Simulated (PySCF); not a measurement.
**C5H8AlF3N2 (SMILES Cn1cc[n+](C)[c-]1->[Al]([F])([F])[F]): density, localisation and related maps**

| atom | x (Å) | y (Å) | z (Å) |
| --- | --- | --- | --- |
| Al | 0.0103 | -0.1478 | -2.2649 |
| C | 0.0194 | 0.0074 | -0.2324 |
| N | -0.2203 | 1.0905 | 0.5332 |
| C | -0.4833 | 2.4199 | 0.0115 |
| C | -0.1851 | 0.7605 | 1.8674 |
| C | 0.0878 | -0.5719 | 1.9310 |
| N | 0.2114 | -1.0078 | 0.6336 |
| C | 0.4943 | -2.3732 | 0.2282 |
| H | -1.5395 | 2.6847 | 0.1629 |
| H | 0.1545 | 3.1509 | 0.5262 |
| H | -0.2487 | 2.4168 | -1.0614 |
| H | -0.3440 | 1.4920 | 2.6550 |
| H | 0.2103 | -1.2328 | 2.7846 |
| H | 0.9177 | -2.3462 | -0.7850 |
| H | 1.2228 | -2.8161 | 0.9193 |
| H | -0.4276 | -2.9724 | 0.2309 |
| F | 1.2662 | -1.2372 | -2.5657 |
| F | 0.2842 | 1.4305 | -2.8000 |
| F | -1.4934 | -0.7544 | -2.6898 |

Geometry: PBE0-D3(BJ)/def2-SVP.

All numbers below come from PySCF, PBE0/pcSseg-1 Al:pcSseg-2, SCF density, gas phase, non-relativistic.

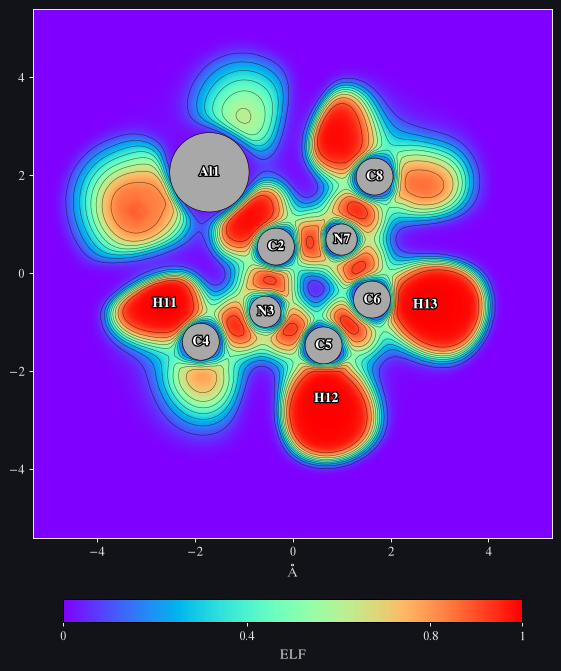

Figure 1. ELF on the plane of atoms N3, C5 and H12. Grey discs cover the atomic cores.

> Interpret the plot.

Atoms in the plane: Al, C, N and H.
C–N (1.35 Å): the ELF peaks at about 0.90 between the atoms, as expected for localised, covalent bonding.
C–C (1.36 Å): the ELF peaks at about 0.95 between the atoms: localised, covalent bonding.
C–Al (2.04 Å): the ELF peaks at about 1 between the atoms: a polar covalent bond.
C–H (1.09 Å): the ELF climbs to about 1 towards the hydrogen, as it does in any bond to H (a covalent bond by its length).
C–N (1.45 Å): the ELF peaks at about 0.95 between the atoms (a covalent bond).
The ELF also peaks beside F18, away from the bonds: lone-pair regions.

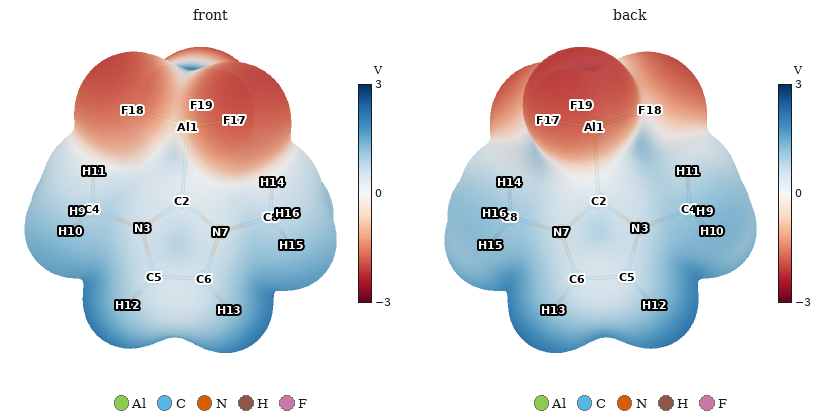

Figure 2. The molecular electrostatic potential painted on the density surface at 0.002 e/bohr³, seen from the front and from behind; the colour scale runs from red (negative) to blue (positive).

> Where is the surface potential most negative and most positive?

The most negative region (about −2.1 V) lies over F19, the most positive (about +2.1 V) over H12 and H13.

Run time: the PBE0/pcSseg-1 Al:pcSseg-2 NMR shielding run behind this (19 atoms in its input) needed 44 s of wall time on 2 threads of Intel Xeon 6975P-C, with a peak memory of 2 GiB. The host was shared with other jobs.
